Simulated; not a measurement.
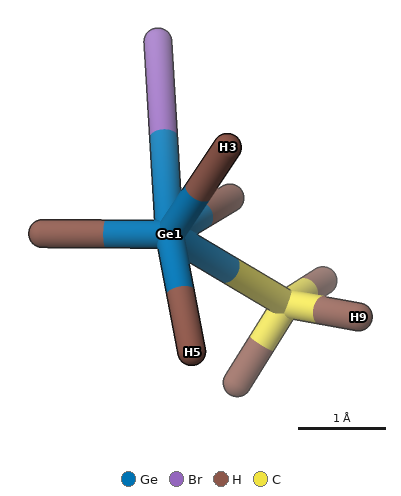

Figure 1. The structure as given in the input (stick view, seen at a tilt; atoms are numbered from 1 in the order of the input). Sticks mark near contacts.

## Geometry relaxation, with input and output: CH₇BrGe

CH₇BrGe, computed with RKS PBE0/def2-SVP.

The input holds or restrains some coordinates. It belongs to a series of runs on one base structure; here: pulled along the bonds that form and break, towards end B. Figures and captions count atoms from 1; the log counts them from 0 in places.

The input
```yaml
crystal:
  periodic: [false, false, false]
  atoms:
    - { symbol: Ge, position_ang: [-0.5361, -0.9748, -0.0444] }
    - { symbol: Br, position_ang: [2.2399, -1.3889, 0.0528] }
    - { symbol: H, position_ang: [-0.3452, -1.5978, -1.3927] }
    - { symbol: H, position_ang: [-0.4375, -1.7394, 1.2395] }
    - { symbol: H, position_ang: [-1.975, -0.4201, -0.0641] }
    - { symbol: H, position_ang: [0.9498, 0.1297, 0.0805] }
    - { symbol: C, position_ang: [0.0869, 1.2207, 0.0357] }
    - { symbol: H, position_ang: [-0.5321, 1.4507, 0.8971] }
    - { symbol: H, position_ang: [-0.4228, 1.4585, -0.8934] }
    - { symbol: H, position_ang: [0.9721, 1.8614, 0.0889] }
basis:
  gaussian: { orbitals: def2-SVP }
hamiltonian:
  xc: pbe0
relax:
  f_tol: 0.15
  max_steps: 25
  restrain:
    - { distance: [0, 6], at: 1.96, k: 30.0 }
    - { distance: [5, 1], at: 1.51, k: 30.0 }
    - { distance: [0, 1], at: 3.7, k: 30.0 }
    - { distance: [5, 6], at: 2.37, k: 30.0 }
output:
  orbitals: {}
```

Hardware: 2 threads of Intel Xeon (Sapphire Rapids), 16 GiB of memory available, shared host.

Run as:
```bash
dft run input.yaml --threads 2 --pin off --max-ram 3072MiB --backend cpu --events-out ev --progress --plain --runs-dir out
```

The program's output
```
The last accepted step is kept in [file] (removed where the run ends without a failure and the disk answers)
Engine: dft, x86_64-unknown-linux-gnu
Functional definition: PBE0
  parameter a = 0.25
  parameter kappa = 0.804
  parameter beta = 0.06672455060314922
  exchange = (1 - a)*pbe_x(kappa = kappa, mu = beta*pi^2/3) + a*exact_x
  correlation = pbe_c(beta = beta)
1219 factors; integrals over basis functions are off by at most 4.8e-4 eV
mean field evaluation 1: about -127677.5858 eV, gradient 3.7e1 eV
mean field evaluation 2: about -127676.5145 eV, gradient 4.1e1 eV
mean field evaluation 4: about -127680.6367 eV, gradient 2.1e0 eV
mean field evaluation 8: about -127680.6525 eV, gradient 1.4e-1 eV
mean field evaluation 16: about -127680.6525 eV, gradient 9.3e-6 eV
mean field -127680.65249345 eV, -4692.1774340797 hartree, gradient 9.3e-6 eV, S^2 0.000000; 0 other end points of the search recorded, 0 dependent functions left out
the calculation of the forces begins
reference -127680.65252069 eV, -4692.1774350808 hartree; 40, 40 occupied and 73, 73 virtual orbitals, 1219 factors
relax step   1: F+E_penalty+E_count = -127680.65249345 eV  Δ(F+E_penalty+E_count) = +0.000e0 eV  max|allowed force component| = 1.184e0 eV/Å  E_restraint = 31.34690076 eV  max|allowed force component, restraints' pulls added| = 3.319e1 eV/Å  Δτ_max = 0.0000 Å  (26 SCF iters, accepted)
  distance Ge 0 - C 6 = 2.2836 Å
  distance H 5 - Br 1 = 1.9928 Å
  distance Ge 0 - Br 1 = 2.8084 Å
  distance H 5 - C 6 = 1.3917 Å
these checks for a lower state are left out or cut short: starts, cluster_reference, orbital_swaps, neighbouring_geometries, increment
1219 factors; integrals over basis functions are off by at most 5.1e-4 eV
mean field -127680.49528003 eV, -4692.1716565930 hartree, gradient 3.8e-5 eV, S^2 0.000000; 0 other end points of the search recorded, 0 dependent functions left out
[... from here on the field's lines of each further geometry are left out, up to the last ...]
relax step   2: F+E_penalty+E_count = -127680.49528003 eV  Δ(F+E_penalty+E_count) = +1.572e-1 eV  max|allowed force component| = 2.459e0 eV/Å  E_restraint = 17.47761593 eV  max|allowed force component, restraints' pulls added| = 2.418e1 eV/Å  Δτ_max = 0.1949 Å  (29 SCF iters, accepted)
relax step   3: F+E_penalty+E_count = -127680.46654712 eV  Δ(F+E_penalty+E_count) = +2.873e-2 eV  max|allowed force component| = 4.354e0 eV/Å  E_restraint = 8.37958498 eV  max|allowed force component, restraints' pulls added| = 1.523e1 eV/Å  Δτ_max = 0.1948 Å  (29 SCF iters, accepted)
relax step   4: F+E_penalty+E_count = -127680.88495247 eV  Δ(F+E_penalty+E_count) = -4.184e-1 eV  max|allowed force component| = 4.508e0 eV/Å  E_restraint = 2.96571606 eV  max|allowed force component, restraints' pulls added| = 8.018e0 eV/Å  Δτ_max = 0.1947 Å  (27 SCF iters, accepted)
relax step   5: F+E_penalty+E_count = -127681.70190412 eV  Δ(F+E_penalty+E_count) = -8.170e-1 eV  max|allowed force component| = 2.537e0 eV/Å  E_restraint = 0.43655791 eV  max|allowed force component, restraints' pulls added| = 3.607e0 eV/Å  Δτ_max = 0.1946 Å  (28 SCF iters, accepted)
relax step   6: F+E_penalty+E_count = -127682.18530787 eV  Δ(F+E_penalty+E_count) = -4.834e-1 eV  max|allowed force component| = 1.167e0 eV/Å  E_restraint = 0.02191948 eV  max|allowed force component, restraints' pulls added| = 1.396e0 eV/Å  Δτ_max = 0.1949 Å  (26 SCF iters, accepted)
relax step   7: F+E_penalty+E_count = -127682.32394104 eV  Δ(F+E_penalty+E_count) = -1.386e-1 eV  max|allowed force component| = 1.085e0 eV/Å  E_restraint = 0.01960678 eV  max|allowed force component, restraints' pulls added| = 5.908e-1 eV/Å  Δτ_max = 0.2000 Å  (26 SCF iters, accepted)
relax step   8: F+E_penalty+E_count = -127682.36208946 eV  Δ(F+E_penalty+E_count) = -3.815e-2 eV  max|allowed force component| = 9.985e-1 eV/Å  E_restraint = 0.02234815 eV  max|allowed force component, restraints' pulls added| = 4.663e-1 eV/Å  Δτ_max = 0.1455 Å  (23 SCF iters, accepted)
the calculation of the forces begins
reference -127682.38827254 eV, -4692.2412227847 hartree; 40, 40 occupied and 73, 73 virtual orbitals, 1219 factors
relax step   9: F+E_penalty+E_count = -127682.38824455 eV  Δ(F+E_penalty+E_count) = -2.616e-2 eV  max|allowed force component| = 9.485e-1 eV/Å  E_restraint = 0.02439494 eV  max|allowed force component, restraints' pulls added| = 1.062e-1 eV/Å  Δτ_max = 0.0833 Å  (23 SCF iters, accepted)
```

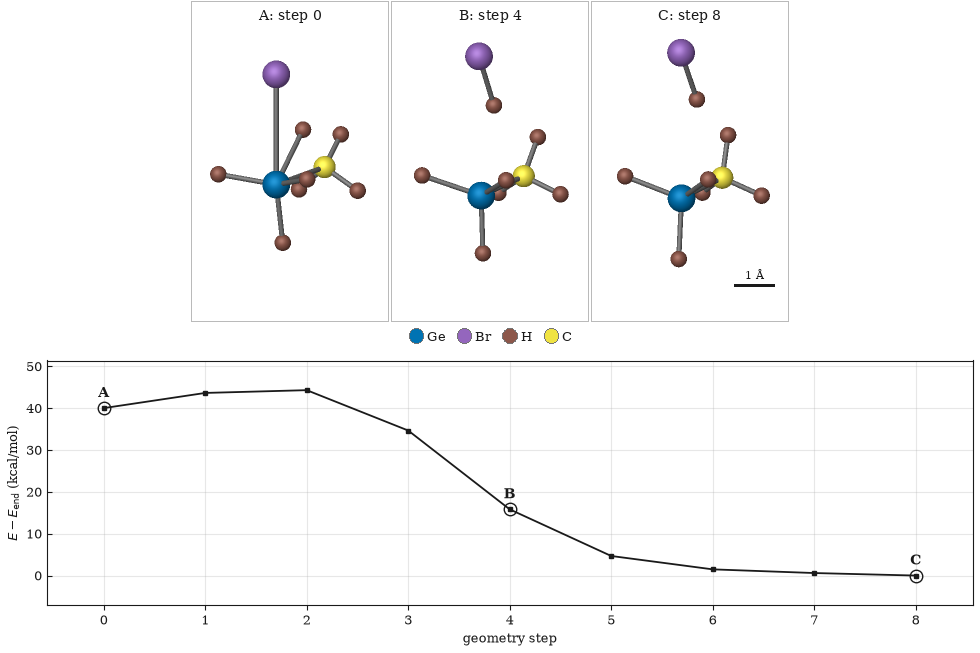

Figure 2. Frames of the restrained relaxation (ball-and-stick view, seen at a tilt) above the curves, on which the letters mark them (the first geometry is step 0 here and step 1 in the log).

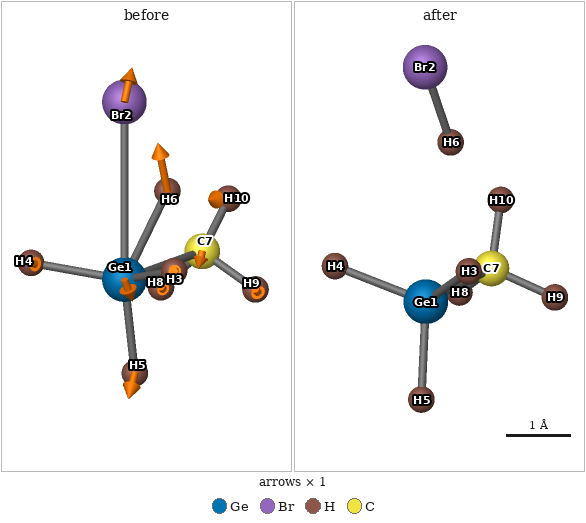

Figure 3. Before (left) and after (right) the restrained relaxation, at one scale (ball-and-stick view, seen at a tilt). The orange arrows give the displacements, at true length. The largest move after the best rigid fit is that of H6, 0.85 Å. By element the largest moves are H 0.85 Å, Br 0.58 Å, Ge 0.43 Å, C 0.29 Å. Among the contacts that change: Ge1–Br2 2.808 → 3.710 Å, Ge1–H6 1.856 → 2.583 Å, Br2–H6 1.993 → 1.471 Å, Ge1–C7 2.284 → 1.962 Å. New bonds form: Br2–H6 (1.99 → 1.47 Å). Among the angles that change: Ge1–C7–H10 141.8° → 116.1°, H5–Ge1–C7 84.8° → 107.3°, Ge1–C7–H9 93.0° → 109.3°. Over 8 geometry steps the energy falls by 40.0 kcal/mol. Largest force component: 1.2 eV/Å at the start, 0.95 eV/Å at the end. (Atoms are counted from 1 in the order of the input.)

```
  distance Ge 0 - C 6 = 1.9616 Å
  distance H 5 - Br 1 = 1.4710 Å
  distance Ge 0 - Br 1 = 3.7099 Å
  distance H 5 - C 6 = 2.3725 Å
1219 factors; integrals over basis functions are off by at most 9.4e-4 eV
mean field -127682.38824455 eV, -4692.2412217559 hartree, gradient 4.9e-5 eV, S^2 0.000000; 1 other end points of the search recorded, 0 dependent functions left out
the calculation of the forces begins
reference -127682.38827254 eV, -4692.2412227847 hartree; 40, 40 occupied and 73, 73 virtual orbitals, 1219 factors
Total energy: -127682.38827254 eV, -4692.2412227847 hartree
Atom 0 at    -0.867645    -0.684161    -0.057145 Å, force    -0.314096    -0.056359     0.008139 eV/Å
Atom 1 at     2.791488    -1.281806     0.072015 Å, force    -0.601856     0.616321     0.011605 eV/Å
Atom 2 at    -0.350984    -1.421342    -1.304955 Å, force    -0.005668     0.021648     0.011218 eV/Å
Atom 3 at    -0.475642    -1.470800     1.207239 Å, force    -0.003900     0.018789    -0.026973 eV/Å
Atom 4 at    -2.407838    -0.595120    -0.129531 Å, force     0.060175    -0.003218     0.000498 eV/Å
Atom 5 at     1.684462    -0.313133     0.078673 Å, force     0.948511    -0.713651     0.003905 eV/Å
Atom 6 at    -0.181033     1.151645     0.021273 Å, force    -0.070926     0.177947     0.013114 eV/Å
Atom 7 at    -0.588508     1.652814     0.913190 Å, force    -0.002610    -0.035971    -0.028132 eV/Å
Atom 8 at    -0.518283     1.704604    -0.868837 Å, force    -0.002032    -0.030875     0.012821 eV/Å
Atom 9 at     0.913982     1.257300     0.067977 Å, force    -0.007598     0.005369    -0.006194 eV/Å
Dipole moment:    -0.201460     0.292660     0.000378 e Å
```

Trajectory as extended XYZ (Å, eV, eV/Å), 9 frames, from step=1 to step=9
```
10
Properties=species:S:1:pos:R:3:forces:R:3 step=1 energy=-127680.65249
Ge   -0.5361   -0.9748   -0.0444   -0.4090   0.0929  -0.0336
Br    2.2399   -1.3889    0.0528    0.0457   0.4916   0.0317
H    -0.3452   -1.5978   -1.3927    0.1316  -0.1925  -0.4907
H    -0.4375   -1.7394    1.2395    0.0882  -0.2291   0.4860
H    -1.9750   -0.4201   -0.0641   -0.2574   0.3610   0.0102
H     0.9498    0.1297    0.0805   -0.3443   0.8556  -0.0655
C     0.0869    1.2207    0.0357    0.7309  -1.1840   0.0519
H    -0.5321    1.4507    0.8971   -0.2489  -0.0379   0.3773
H    -0.4228    1.4585   -0.8934   -0.2015  -0.0397  -0.3939
H     0.9721    1.8614    0.0889    0.4646  -0.1180   0.0266
10
Properties=species:S:1:pos:R:3:forces:R:3 step=2 energy=-127680.49528
Ge   -0.6486   -0.9034   -0.0469    2.0371  -0.4239   0.0574
Br    2.3427   -1.3528    0.0593   -0.5566   1.1705   0.0521
H    -0.3465   -1.5954   -1.3909    0.0225   0.2033   0.2372
H    -0.4388   -1.7364    1.2374    0.0351   0.2774  -0.2503
H    -1.9920   -0.4114   -0.0643   -2.4590   0.8810  -0.0389
H     1.0721   -0.0220    0.0831    0.9618  -0.4375  -0.0570
C     0.0190    1.2496    0.0312    2.2774  -1.7105   0.1439
H    -0.5423    1.4542    0.9056   -1.0457   0.4978   1.0032
H    -0.4320    1.4621   -0.9031   -0.9275   0.5149  -1.1257
H     0.9664    1.8554    0.0885   -0.3449  -0.9731  -0.0219
10
Properties=species:S:1:pos:R:3:forces:R:3 step=3 energy=-127680.46655
Ge   -0.7274   -0.8302   -0.0484    4.3538  -1.1922   0.1131
Br    2.4292   -1.3294    0.0651   -1.0213   1.4631   0.0541
H    -0.3469   -1.5908   -1.3838   -0.1934   0.5140   0.6832
H    -0.4387   -1.7304    1.2302   -0.1472   0.6560  -0.7027
H    -2.0267   -0.4010   -0.0649   -4.2436   1.2134  -0.0756
H     1.2111   -0.1585    0.0860    1.7468  -1.1131  -0.0352
C    -0.0534    1.2681    0.0271    3.7044  -1.9002   0.1986
H    -0.5578    1.4621    0.9181   -1.6096   0.9334   1.4640
H    -0.4460    1.4703   -0.9174   -1.4261   0.9571  -1.6293
H     0.9567    1.8396    0.0880   -1.1639  -1.5314  -0.0702
10
Properties=species:S:1:pos:R:3:forces:R:3 step=4 energy=-127680.88495
Ge   -0.7777   -0.7565   -0.0494    4.5075  -1.4966   0.1236
Br    2.5419   -1.3162    0.0720   -1.0512   1.1997   0.0374
H    -0.3522   -1.5791   -1.3681   -0.3374   0.7369   0.8499
H    -0.4429   -1.7156    1.2140   -0.2742   0.9099  -0.8712
H    -2.1034   -0.3819   -0.0664   -3.9289   0.8632  -0.0811
H     1.3606   -0.2833    0.0892    1.7153  -1.0151  -0.0124
C    -0.1084    1.2577    0.0238    3.6656  -1.5428   0.1942
H    -0.5824    1.4782    0.9383   -1.4754   1.0483   0.9513
H    -0.4680    1.4868   -0.9400   -1.3576   1.0720  -1.1025
H     0.9327    1.8100    0.0865   -1.4637  -1.7755  -0.0892
10
Properties=species:S:1:pos:R:3:forces:R:3 step=5 energy=-127681.70190
Ge   -0.7959   -0.7073   -0.0495    1.5612  -0.8120   0.0718
Br    2.7036   -1.3179    0.0810   -0.8595   0.8000   0.0178
H    -0.3709   -1.5389   -1.3259   -0.2234   0.5553   0.4303
H    -0.4584   -1.6665    1.1708   -0.1760   0.6787  -0.4474
H    -2.2389   -0.3648   -0.0698   -1.1436   0.0250  -0.0482
H     1.5277   -0.3829    0.0930    1.2908  -0.6929   0.0019
C    -0.1437    1.2087    0.0214    2.5369  -0.4159   0.1392
H    -0.6162    1.5123    0.9441   -0.9434   0.7591   0.0628
H    -0.5014    1.5219   -0.9492   -0.9389   0.7769  -0.1583
H     0.8939    1.7354    0.0840   -1.1041  -1.6743  -0.0701
10
Properties=species:S:1:pos:R:3:forces:R:3 step=6 energy=-127682.18531
Ge   -0.8246   -0.6944   -0.0497    0.6235  -0.2425  -0.0300
Br    2.8099   -1.3046    0.0875   -0.7116   0.6281   0.0105
H    -0.3990   -1.4742   -1.3048   -0.0146   0.1214  -0.0843
H    -0.4801   -1.5888    1.1506    0.0164   0.1298   0.1305
H    -2.2964   -0.4039   -0.0761   -0.7978  -0.0725  -0.0375
H     1.6497   -0.3899    0.0966    1.0041  -0.5959   0.0031
C    -0.1617    1.1576    0.0200    1.1675   0.5679   0.0610
H    -0.6590    1.5724    0.9127   -0.1642   0.2235  -0.2891
H    -0.5500    1.5845   -0.9209   -0.1984   0.2264   0.2950
H     0.9112    1.5413    0.0841   -0.9249  -0.9864  -0.0593
10
Properties=species:S:1:pos:R:3:forces:R:3 step=7 energy=-127682.32394
Ge   -0.8503   -0.6727   -0.0566    0.2364  -0.2233   0.0042
Br    2.7878   -1.3132    0.0927   -0.7219   0.6304   0.0086
H    -0.3616   -1.4103   -1.3189   -0.0214   0.0654   0.0124
H    -0.4212   -1.4950    1.1747   -0.0641   0.0522  -0.0043
H    -2.3755   -0.5854   -0.1043   -0.1880   0.0817   0.0199
H     1.6129   -0.4186    0.1004    1.0854  -0.6433   0.0095
C    -0.1617    1.1684    0.0221    0.2366   0.5415  -0.0207
H    -0.6177    1.6447    0.9104    0.0133  -0.0077  -0.2127
H    -0.5443    1.6651   -0.8894    0.0144   0.0462   0.2209
H     0.9316    1.4169    0.0688   -0.5908  -0.5432  -0.0378
10
Properties=species:S:1:pos:R:3:forces:R:3 step=8 energy=-127682.36209
Ge   -0.8396   -0.7064   -0.0442   -0.5696   0.1785  -0.1789
Br    2.8191   -1.2637    0.0648   -0.6673   0.6269   0.0133
H    -0.3572   -1.4424   -1.3074    0.0308   0.0024   0.0767
H    -0.5234   -1.5110    1.2264    0.1123   0.0503  -0.0188
H    -2.3673   -0.5223   -0.1281   -0.0685  -0.1568  -0.0155
H     1.6869   -0.3207    0.0690    0.9985  -0.6961  -0.0005
C    -0.1896    1.1451    0.0142    0.1329   0.2070   0.1550
H    -0.6015    1.6381    0.9100   -0.0204  -0.0649  -0.0536
H    -0.5274    1.7085   -0.8708   -0.0631  -0.1750   0.0181
H     0.9000    1.2749    0.0658    0.1144   0.0277   0.0041
10
Properties=species:S:1:pos:R:3:forces:R:3 step=9 energy=-127682.38824
Ge   -0.8676   -0.6842   -0.0571   -0.3141  -0.0564   0.0081
Br    2.7915   -1.2818    0.0720   -0.6019   0.6163   0.0116
H    -0.3510   -1.4213   -1.3050   -0.0057   0.0216   0.0112
H    -0.4756   -1.4708    1.2072   -0.0039   0.0188  -0.0270
H    -2.4078   -0.5951   -0.1295    0.0602  -0.0032   0.0005
H     1.6845   -0.3131    0.0787    0.9485  -0.7137   0.0039
C    -0.1810    1.1516    0.0213   -0.0709   0.1779   0.0131
H    -0.5885    1.6528    0.9132   -0.0026  -0.0360  -0.0281
H    -0.5183    1.7046   -0.8688   -0.0020  -0.0309   0.0128
H     0.9140    1.2573    0.0680   -0.0076   0.0054  -0.0062
```

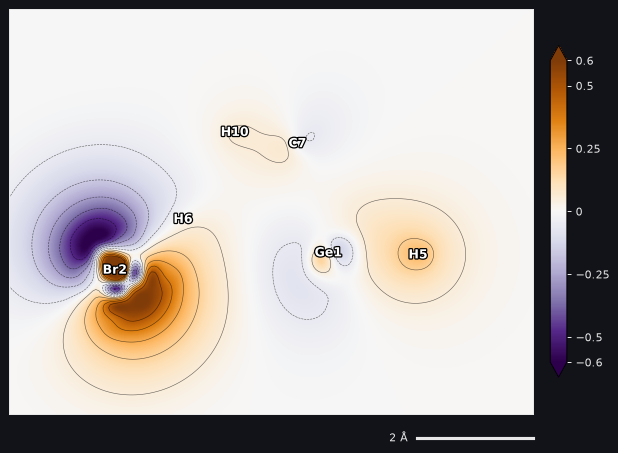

Figure 4. The HOMO on the plane of atoms H5, Ge1 and C7 (values in Å⁻³ᐟ²; the overall sign is arbitrary). Its energy is −8.35 eV.

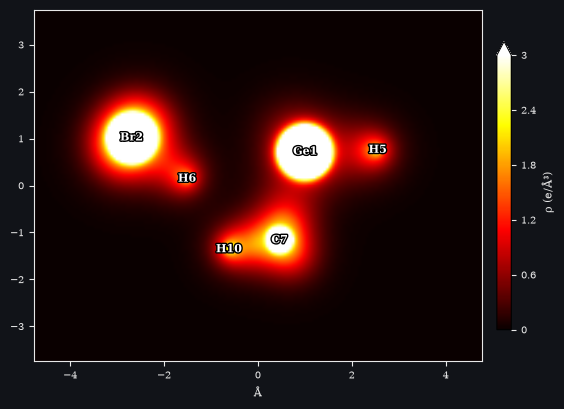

Figure 5. Total electron density on the plane of atoms Ge1, C7 and H10. The section cuts through Ge, Br, H and C sites. C–Ge (1.96 Å): ρ at the midpoint is about 0.86 e/Å³. C–H (1.10 Å): ρ at the midpoint is about 1.9 e/Å³. Ge–H (1.54 Å): ρ at the midpoint is about 1 e/Å³, with its minimum of 0.88 e/Å³ about 0.9 Å from Ge.

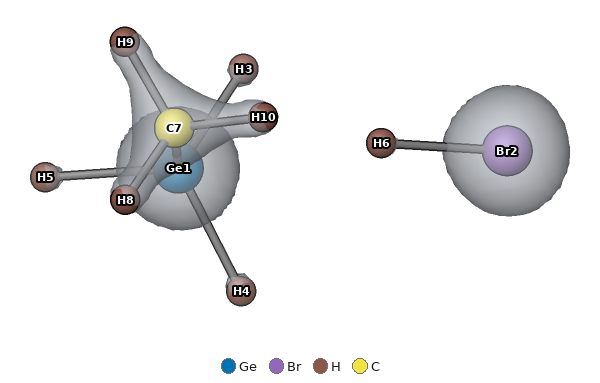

Figure 6. Isosurface of the total electron density at 1.5 e/Å³ (grey), seen from the side. At this value the surface falls into seven separate pieces. It is pinched off along the Ge···H (2.58 Å), C–Ge (1.96 Å) and Br–H (1.47 Å) contacts. On the grid the lowest density along these lines, outside the cores, is 0.09 e/Å³ (Ge···H, 2.58 Å), 0.85 e/Å³ (C–Ge, 1.96 Å), 1.8 e/Å³ (C–H, 1.10 Å) and 1.2 e/Å³ (Br–H, 1.47 Å).

Results in brief

- outcome: converged under the restraints of the input
- total energy: −127682.3883 eV
- mean-field energy: −127682.3883 eV
- largest force (length of the vector) at the end, held atoms and coordinates included: 1.187 eV/Å
- wall time: 28 s (CPU time 53 s)
- peak memory: 0.31 GiB
